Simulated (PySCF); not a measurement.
**Si2NH7O4: geometry relaxation (part 1 of 2)**

The run: geometry relaxation of Si2NH7O4. Method and program: PBE0-D3(BJ)/def2-SVP geometry optimisation, gas phase (PySCF 2.14.0).

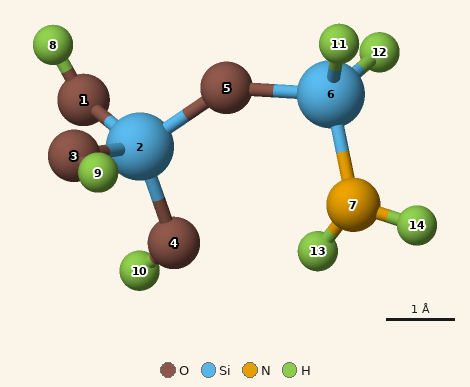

The starting structure (ball-and-stick view, seen at a tilt; atoms are numbered from 1 in the order of the input). Bond lengths as drawn: H–N 1.00 to 1.01 Å, H–O 0.92 to 0.96 Å, H–Si 1.47 to 1.48 Å, N–Si 1.71 Å and O–Si 1.61 to 1.64 Å.

### Results in brief

```csv
quantity,value
outcome,converged
total energy,−938.039607 hartree
dipole moment,3.12 D
point group,C1
hardware,"1 CPU thread, shared host"
wall time,6.3 min
peak memory,0.8 GiB
```

### Input file
```
{"job": {"xc": "PBE0", "basis": "def2-SVP", "d3": "d3bj", "grid": 2, "kind": "geom", "shake": 0.01}, "charge": 0, "multiplicity": 1}
O      2.065282     1.674673     0.627574
Si     0.635519     1.135286     0.041441
O     -0.444730     2.366895     0.072282
O      0.961258     0.594612    -1.465652
O      0.073991    -0.093440     0.914720
Si    -0.667802    -1.524838     0.817469
N     -1.209340    -1.705664    -0.797981
H      2.059474     2.115669     1.477763
H     -1.340276     2.194086    -0.099867
H      1.648859     0.986645    -1.929311
H     -1.846988    -1.428712     1.694762
H      0.339116    -2.495434     1.298241
H     -0.688241    -1.250587    -1.521754
H     -1.592600    -2.583800    -1.115277
```

The first line tells a small driver script what to run in PySCF; the rest is the geometry in Å.

Launch command:
```bash
OMP_NUM_THREADS=1 python <driver script> task.json out
```

### What the program printed
```
step   0  E = -938.02424373  max force = 0.041143
step   1  E = -938.03290887  max force = 0.003328
step   2  E = -938.03345446  max force = 0.003437
step   3  E = -938.03383538  max force = 0.002532
step   4  E = -938.03413480  max force = 0.002135
step   5  E = -938.03481472  max force = 0.003355
step   6  E = -938.03513374  max force = 0.003768
step   7  E = -938.03544112  max force = 0.002625
step   8  E = -938.03558890  max force = 0.001417
step   9  E = -938.03567400  max force = 0.001128
step  10  E = -938.03580622  max force = 0.002260
step  11  E = -938.03613870  max force = 0.003581
step  12  E = -938.03648714  max force = 0.002193
step  13  E = -938.03527833  max force = 0.013724
step  14  E = -938.03753038  max force = 0.006436
step  15  E = -938.03788513  max force = 0.004643
step  16  E = -938.03830797  max force = 0.002094
step  17  E = -938.03866399  max force = 0.002092
step  18  E = -938.03888089  max force = 0.002934
step  19  E = -938.03903326  max force = 0.005756
step  20  E = -938.03923635  max force = 0.002674
step  21  E = -938.03936813  max force = 0.001180
step  22  E = -938.03944980  max force = 0.001060
step  23  E = -938.03948959  max force = 0.000581
step  24  E = -938.03949198  max force = 0.000610
step  25  E = -938.03951889  max force = 0.000478
step  26  E = -938.03954369  max force = 0.000480
step  27  E = -938.03957916  max force = 0.000570
step  28  E = -938.03959534  max force = 0.000600
step  29  E = -938.03960678  max force = 0.000325
optimisation converged
```

### Trajectory as extended XYZ (Å, eV, eV/Å), 30 frames, from step=0 to step=29
```
14
Properties=species:S:1:pos:R:3:forces:R:3 step=0 energy=-25524.93979
O     2.0653    1.6747    0.6276    0.1720   0.1691  -0.0395
Si    0.6355    1.1353    0.0414    0.4472   0.7076   0.0364
O    -0.4447    2.3669    0.0723    1.7844   0.6778   0.3327
O     0.9613    0.5946   -1.4656   -2.1157  -1.5061   0.8416
O     0.0740   -0.0934    0.9147    0.3323   0.7628   0.3780
Si   -0.6678   -1.5248    0.8175   -0.4762  -0.7387  -0.1198
N    -1.2093   -1.7057   -0.7980   -0.4200  -0.2790   0.2363
H     2.0595    2.1157    1.4778   -0.0135   0.0856   0.1187
H    -1.3403    2.1941   -0.0999   -1.8575  -0.4190  -0.3310
H     1.6489    0.9867   -1.9293    2.0217   1.1843  -1.3523
H    -1.8470   -1.4287    1.6948   -0.2598  -0.3431   0.3696
H     0.3391   -2.4954    1.2982    0.0074  -0.4245   0.1618
H    -0.6882   -1.2506   -1.5217    0.5225   0.2481  -0.5184
H    -1.5926   -2.5838   -1.1153   -0.1448  -0.1251  -0.1142
14
Properties=species:S:1:pos:R:3:forces:R:3 step=1 energy=-25525.17558
O     2.0723    1.7607    0.6053    0.0228  -0.0947   0.0068
Si    0.6359    1.1828    0.0596   -0.1102  -0.0661  -0.0462
O    -0.4188    2.4483    0.0948   -0.0492   0.0436  -0.0150
O     0.8901    0.5732   -1.4568    0.0427  -0.0415   0.0249
O     0.0420   -0.0630    0.9380   -0.0734  -0.0617   0.1711
Si   -0.6837   -1.5563    0.8195    0.1694  -0.0884   0.0543
N    -1.1377   -1.7309   -0.8318   -0.0438   0.0286  -0.0851
H     2.0544    2.2504    1.4321   -0.0151   0.0277  -0.0283
H    -1.3478    2.2476   -0.0547    0.0660  -0.0320   0.0276
H     1.5773    1.0064   -1.9700    0.0055   0.0412  -0.0304
H    -1.8760   -1.6234    1.7223   -0.0201   0.0772  -0.1385
H     0.2721   -2.5896    1.3468    0.0488   0.1489  -0.0511
H    -0.4867   -1.3599   -1.5232   -0.0120  -0.0211   0.0905
H    -1.5952   -2.5708   -1.1683   -0.0314   0.0383   0.0193
14
Properties=species:S:1:pos:R:3:forces:R:3 step=2 energy=-25525.19043
O     2.0684    1.7464    0.5996    0.0308  -0.0537   0.0182
Si    0.6281    1.1676    0.0673   -0.0475  -0.0387  -0.0456
O    -0.4265    2.4334    0.0871    0.0133   0.0421  -0.0175
O     0.8861    0.5361   -1.4399    0.0439  -0.0209  -0.0156
O     0.0386   -0.0647    0.9647   -0.0136   0.0792   0.1767
Si   -0.6749   -1.5570    0.8227    0.0343  -0.0724  -0.0349
N    -1.1299   -1.6987   -0.8313   -0.0476  -0.0193  -0.0217
H     2.0515    2.2602    1.4114   -0.0073   0.0330  -0.0164
H    -1.3538    2.2210   -0.0495   -0.0029  -0.0272   0.0205
H     1.5653    0.9716   -1.9628   -0.0142   0.0244  -0.0110
H    -1.8840   -1.6258    1.6957   -0.0272   0.0017  -0.0350
H     0.2980   -2.5701    1.3433    0.0375   0.0449  -0.0237
H    -0.4726   -1.3182   -1.5090    0.0383  -0.0175   0.0014
H    -1.5960   -2.5259   -1.1855   -0.0378   0.0244   0.0047
14
Properties=species:S:1:pos:R:3:forces:R:3 step=3 energy=-25525.20079
O     2.0664    1.7361    0.6030    0.0153  -0.0178   0.0351
Si    0.6246    1.1492    0.0825    0.0448  -0.0002  -0.0497
O    -0.4309    2.4146    0.0707    0.0330   0.0254  -0.0203
O     0.8971    0.4874   -1.4105    0.0253  -0.0072  -0.0194
O     0.0342   -0.0626    1.0066   -0.0078   0.1302   0.1048
Si   -0.6655   -1.5566    0.8212   -0.0921  -0.0608  -0.0978
N    -1.1323   -1.6588   -0.8338    0.0316   0.0137   0.0237
H     2.0443    2.2953    1.3842   -0.0031   0.0281  -0.0130
H    -1.3566    2.1842   -0.0452   -0.0377  -0.0086   0.0189
H     1.5612    0.9317   -1.9459   -0.0225   0.0101   0.0073
H    -1.8902   -1.6473    1.6675    0.0043  -0.0526   0.0445
H     0.3318   -2.5524    1.3185    0.0163  -0.0336  -0.0013
H    -0.4630   -1.2810   -1.5012    0.0339  -0.0405  -0.0442
H    -1.6230   -2.4640   -1.2042   -0.0412   0.0136   0.0114
14
Properties=species:S:1:pos:R:3:forces:R:3 step=4 energy=-25525.20894
O     2.0626    1.7402    0.6247   -0.0010   0.0002   0.0398
Si    0.6303    1.1351    0.0969    0.0918   0.0172  -0.0298
O    -0.4321    2.3944    0.0443    0.0216   0.0024  -0.0216
O     0.9342    0.4473   -1.3793   -0.0042  -0.0074  -0.0029
O     0.0329   -0.0612    1.0390   -0.0291   0.0955   0.0098
Si   -0.6557   -1.5584    0.8130   -0.1098  -0.0147  -0.0686
N    -1.1539   -1.6221   -0.8353    0.0937   0.0579   0.0228
H     2.0218    2.3457    1.3699   -0.0037   0.0198  -0.0110
H    -1.3556    2.1467   -0.0554   -0.0353   0.0070   0.0180
H     1.5848    0.9052   -1.9203   -0.0184   0.0011   0.0114
H    -1.8748   -1.6833    1.6624    0.0229  -0.0698   0.0661
H     0.3660   -2.5483    1.2681    0.0020  -0.0573  -0.0012
H    -0.4792   -1.2635   -1.5084    0.0148  -0.0576  -0.0497
H    -1.6830   -2.4019   -1.2061   -0.0453   0.0057   0.0169
14
Properties=species:S:1:pos:R:3:forces:R:3 step=5 energy=-25525.22744
O     2.0435    1.7686    0.7040   -0.0291   0.0295   0.0205
Si    0.6531    1.1012    0.1366    0.1252   0.0567   0.0373
O    -0.4323    2.3322   -0.0389   -0.0027  -0.0526  -0.0151
O     1.0547    0.3428   -1.2825   -0.0586  -0.0031   0.0324
O     0.0280   -0.0583    1.1119   -0.0604  -0.0282  -0.1480
Si   -0.6260   -1.5618    0.7820   -0.0691   0.1003   0.0594
N    -1.2229   -1.5185   -0.8342    0.1725   0.0853  -0.0382
H     1.9412    2.4876    1.3337   -0.0095  -0.0024  -0.0009
H    -1.3489    2.0450   -0.0972   -0.0094   0.0286   0.0028
H     1.6701    0.8299   -1.8388    0.0028  -0.0211   0.0055
H    -1.8042   -1.8003    1.6638    0.0481  -0.0651   0.0622
H     0.4582   -2.5387    1.0969   -0.0247  -0.0667  -0.0205
H    -0.5503   -1.2336   -1.5445   -0.0370  -0.0634  -0.0221
H    -1.8662   -2.2203   -1.1791   -0.0482   0.0019   0.0246
14
Properties=species:S:1:pos:R:3:forces:R:3 step=6 energy=-25525.23612
O     2.0047    1.8278    0.8099   -0.0440   0.0443  -0.0040
Si    0.6880    1.0686    0.1832    0.1130   0.0854   0.0641
O    -0.4262    2.2417   -0.1503   -0.0024  -0.0487   0.0163
O     1.2168    0.2329   -1.1494   -0.1351   0.0297   0.0378
O     0.0265   -0.0594    1.1756   -0.0512  -0.1716  -0.1938
Si   -0.5857   -1.5606    0.7359   -0.0023   0.1566   0.1818
N    -1.3187   -1.4018   -0.8169    0.1819   0.0537  -0.1002
H     1.8257    2.6418    1.2892   -0.0130  -0.0190   0.0172
H    -1.3322    1.9161   -0.1764    0.0141   0.0179  -0.0296
H     1.8014    0.7342   -1.7259    0.0220  -0.0492  -0.0057
H    -1.6827   -1.9450    1.6685    0.0477  -0.0196   0.0408
H     0.5578   -2.5123    0.8557   -0.0425  -0.0440  -0.0442
H    -0.6932   -1.2016   -1.5952   -0.0633  -0.0479   0.0075
H    -2.0840   -2.0065   -1.0903   -0.0249   0.0125   0.0118
14
Properties=species:S:1:pos:R:3:forces:R:3 step=7 energy=-25525.24449
O     2.0108    1.8321    0.7998   -0.0285   0.0043  -0.0183
Si    0.6888    1.0794    0.1781    0.0129   0.0186   0.0179
O    -0.4268    2.2569   -0.1306   -0.0048  -0.0153   0.0314
O     1.1832    0.2501   -1.1701   -0.0229   0.0472   0.0185
O     0.0369   -0.0622    1.1601   -0.0240  -0.1350  -0.0764
Si   -0.5902   -1.5605    0.7440    0.0285   0.1239   0.0756
N    -1.2950   -1.4150   -0.8240    0.0507   0.0033  -0.0413
H     1.8331    2.6278    1.3092   -0.0106  -0.0083   0.0089
H    -1.3337    1.9357   -0.1687    0.0185   0.0067  -0.0272
H     1.7767    0.7369   -1.7496    0.0177  -0.0335  -0.0082
H    -1.6900   -1.9160    1.6851    0.0151  -0.0064  -0.0022
H     0.5265   -2.5422    0.8783   -0.0055  -0.0011  -0.0099
H    -0.6603   -1.2303   -1.5974   -0.0225  -0.0197   0.0173
H    -2.0617   -2.0168   -1.1006   -0.0245   0.0152   0.0140
14
Properties=species:S:1:pos:R:3:forces:R:3 step=8 energy=-25525.24851
O     1.9987    1.8580    0.8237    0.0041  -0.0003  -0.0051
Si    0.7022    1.0834    0.1790   -0.0096  -0.0293  -0.0331
O    -0.4259    2.2450   -0.1416   -0.0157   0.0033   0.0362
O     1.2186    0.2619   -1.1646   -0.0119   0.0293   0.0160
O     0.0579   -0.0740    1.1475    0.0099  -0.0729  -0.0161
Si   -0.5785   -1.5651    0.7354    0.0247   0.0599   0.0437
N    -1.3214   -1.4088   -0.8146   -0.0053  -0.0008  -0.0010
H     1.7935    2.6450    1.3361   -0.0026  -0.0024   0.0066
H    -1.3261    1.9111   -0.2093    0.0032  -0.0064  -0.0271
H     1.8221    0.7417   -1.7393    0.0035  -0.0161   0.0053
H    -1.6474   -1.9270    1.7083   -0.0146   0.0009  -0.0210
H     0.5301   -2.5612    0.8243    0.0172   0.0263  -0.0025
H    -0.7096   -1.2469   -1.6098    0.0048  -0.0146  -0.0065
H    -2.1160   -1.9873   -1.0617   -0.0078   0.0231   0.0045
14
Properties=species:S:1:pos:R:3:forces:R:3 step=9 energy=-25525.25083
O     1.9862    1.8771    0.8474    0.0111  -0.0020  -0.0087
Si    0.7126    1.0784    0.1878   -0.0431  -0.0202  -0.0476
O    -0.4299    2.2202   -0.1519   -0.0100   0.0199   0.0354
O     1.2490    0.2532   -1.1442    0.0122   0.0158  -0.0022
O     0.0751   -0.0852    1.1530    0.0450  -0.0130   0.0580
Si   -0.5653   -1.5659    0.7250    0.0020  -0.0079   0.0018
N    -1.3375   -1.3811   -0.8086   -0.0263  -0.0189   0.0039
H     1.7577    2.6671    1.3453    0.0032  -0.0017   0.0066
H    -1.3217    1.8693   -0.2418    0.0031  -0.0171  -0.0283
H     1.8549    0.7265   -1.7212    0.0038  -0.0008   0.0077
H    -1.6153   -1.9487    1.7098   -0.0215   0.0078  -0.0208
H     0.5437   -2.5640    0.7651    0.0154   0.0246   0.0006
H    -0.7434   -1.2526   -1.6226    0.0092  -0.0039  -0.0060
H    -2.1677   -1.9184   -1.0296   -0.0040   0.0174  -0.0005
14
Properties=species:S:1:pos:R:3:forces:R:3 step=10 energy=-25525.25442
O     1.9664    1.9043    0.8774    0.0123   0.0081  -0.0073
Si    0.7268    1.0703    0.1978   -0.0495   0.0056  -0.0472
O    -0.4431    2.1787   -0.1593   -0.0002   0.0264   0.0234
O     1.2979    0.2554   -1.1238    0.0179  -0.0235  -0.0182
O     0.1109   -0.1082    1.1594    0.0864   0.0638   0.1162
Si   -0.5456   -1.5702    0.7106   -0.0603  -0.0804  -0.0446
N    -1.3615   -1.3439   -0.7966   -0.0121  -0.0168   0.0034
H     1.7048    2.6893    1.3672    0.0111  -0.0017   0.0074
H    -1.3141    1.7937   -0.3004   -0.0056  -0.0282  -0.0237
H     1.9087    0.7277   -1.6958    0.0023   0.0226   0.0126
H    -1.5750   -1.9730    1.7085   -0.0149   0.0072  -0.0064
H     0.5591   -2.5719    0.6841    0.0057   0.0070  -0.0015
H    -0.7981   -1.2597   -1.6372    0.0072   0.0040  -0.0111
H    -2.2390   -1.8166   -0.9783   -0.0005   0.0057  -0.0030
14
Properties=species:S:1:pos:R:3:forces:R:3 step=11 energy=-25525.26347
O     1.9102    1.9683    0.9400    0.0017   0.0238  -0.0135
Si    0.7612    1.0427    0.2213   -0.0635   0.0782  -0.0294
O    -0.4787    2.0538   -0.1854    0.0333   0.0409  -0.0099
O     1.4234    0.2574   -1.0716    0.0390  -0.0764  -0.0340
O     0.2044   -0.1695    1.1798    0.1529   0.1210   0.1841
Si   -0.5048   -1.5806    0.6749   -0.1699  -0.1465  -0.0814
N    -1.4138   -1.2425   -0.7612    0.0192   0.0211  -0.0243
H     1.5715    2.7391    1.4047    0.0188  -0.0036   0.0094
H    -1.2786    1.5824   -0.4429   -0.0238  -0.0729  -0.0042
H     2.0357    0.7447   -1.6277   -0.0011   0.0572   0.0117
H    -1.4881   -2.0298    1.6980    0.0134   0.0043   0.0294
H     0.5730   -2.5905    0.4844   -0.0210  -0.0313  -0.0127
H    -0.9417   -1.2495   -1.6592    0.0062   0.0074  -0.0182
H    -2.3754   -1.5500   -0.8416   -0.0052  -0.0234  -0.0067
14
Properties=species:S:1:pos:R:3:forces:R:3 step=12 energy=-25525.27295
O     1.9007    1.9916    0.9326   -0.0185   0.0085  -0.0148
Si    0.7725    1.0349    0.2207   -0.0480   0.0555  -0.0241
O    -0.4902    2.0092   -0.2030    0.0078   0.0458  -0.0194
O     1.4603    0.2557   -1.0638    0.0290  -0.0558  -0.0073
O     0.2316   -0.1803    1.1876    0.1128  -0.0340   0.0821
Si   -0.5074   -1.5812    0.6763   -0.0673  -0.0173  -0.0054
N    -1.4234   -1.2154   -0.7497   -0.0020   0.0504  -0.0177
H     1.5487    2.7595    1.3921    0.0090  -0.0055   0.0116
H    -1.2723    1.5048   -0.4566   -0.0110  -0.0650   0.0010
H     2.0590    0.7641   -1.6168   -0.0065   0.0369   0.0084
H    -1.4804   -2.0236    1.7129    0.0054   0.0118  -0.0015
H     0.5468   -2.6110    0.4585   -0.0133  -0.0065   0.0001
H    -0.9588   -1.2197   -1.6520    0.0033  -0.0092  -0.0034
H    -2.3889   -1.5126   -0.8255   -0.0009  -0.0155  -0.0096
14
Properties=species:S:1:pos:R:3:forces:R:3 step=13 energy=-25525.24006
O     1.7731    2.1407    0.8672   -0.0177  -0.0945   0.0483
Si    0.8465    0.9602    0.1983   -0.0536   0.2751  -0.1326
O    -0.5659    1.6186   -0.3372    0.3900   0.5096   0.0337
O     1.7252    0.2632   -1.0226   -0.0271   0.0591   0.1163
O     0.4532   -0.2832    1.2153   -0.2174  -0.7057  -0.3445
Si   -0.5095   -1.5702    0.6911    0.5624   0.3935   0.5418
N    -1.4632   -0.9756   -0.6393   -0.2707  -0.0451  -0.1784
H     1.3021    2.8596    1.2974   -0.0446  -0.0253   0.0156
H    -1.1663    0.8835   -0.5453   -0.2665  -0.1574   0.0563
H     2.1914    0.9078   -1.5649    0.0105  -0.0808  -0.0255
H    -1.4123   -1.9544    1.8114   -0.0794   0.0273  -0.1266
H     0.3424   -2.7240    0.2863    0.0402   0.0745   0.0303
H    -1.0597   -0.9801   -1.5727   -0.0288  -0.1887  -0.0062
H    -2.4586   -1.1701   -0.6715    0.0027  -0.0415  -0.0285
14
Properties=species:S:1:pos:R:3:forces:R:3 step=14 energy=-25525.30134
O     1.8359    2.0955    0.9156   -0.0089  -0.0248   0.0197
Si    0.8318    1.0144    0.1955    0.0870  -0.0590   0.0049
O    -0.5285    1.8196   -0.2720   -0.1054  -0.0817  -0.0392
O     1.6459    0.3156   -1.0656   -0.0506   0.0512   0.0902
O     0.3990   -0.2521    1.1671   -0.1732  -0.3040  -0.3310
Si   -0.5116   -1.5766    0.6809    0.2366   0.2201   0.2040
N    -1.4760   -1.1326   -0.7007    0.0443   0.1917   0.0504
H     1.4062    2.8149    1.3865   -0.0182  -0.0136   0.0132
H    -1.2133    1.1701   -0.5036    0.0002   0.0439   0.0011
H     2.1600    0.9315   -1.5961   -0.0007  -0.0351  -0.0228
H    -1.4365   -1.9361    1.7895   -0.0589   0.0116  -0.0501
H     0.4027   -2.7101    0.3696    0.0533   0.0333   0.0308
H    -1.0583   -1.1973   -1.6250   -0.0173  -0.0434   0.0186
H    -2.4591   -1.3809   -0.7282    0.0118   0.0097   0.0100
14
Properties=species:S:1:pos:R:3:forces:R:3 step=15 energy=-25525.31099
O     1.8395    2.0830    0.9098   -0.0204  -0.0198  -0.0059
Si    0.8303    1.0064    0.1898   -0.0266  -0.0136  -0.0061
O    -0.5361    1.8102   -0.2670   -0.0461  -0.0203  -0.0177
O     1.6320    0.3056   -1.0762   -0.0103   0.0466   0.0577
O     0.4022   -0.2584    1.1630   -0.0548  -0.2387  -0.1754
Si   -0.5109   -1.5768    0.6884    0.1866   0.1747   0.1675
N    -1.4548   -1.1093   -0.6982   -0.0350   0.1205  -0.0035
H     1.4110    2.7984    1.3880   -0.0144  -0.0116   0.0117
H    -1.2290    1.1674   -0.4925    0.0594   0.0074   0.0053
H     2.1434    0.9157   -1.6160   -0.0062  -0.0330  -0.0137
H    -1.4565   -1.9224    1.7854   -0.0281   0.0050  -0.0527
H     0.4017   -2.7164    0.3901    0.0111   0.0259   0.0281
H    -1.0330   -1.1862   -1.6197   -0.0140  -0.0295   0.0108
H    -2.4415   -1.3415   -0.7313   -0.0013  -0.0135  -0.0060
```

Hardware: one thread of Arm Neoverse V1. The machine was shared with other jobs.
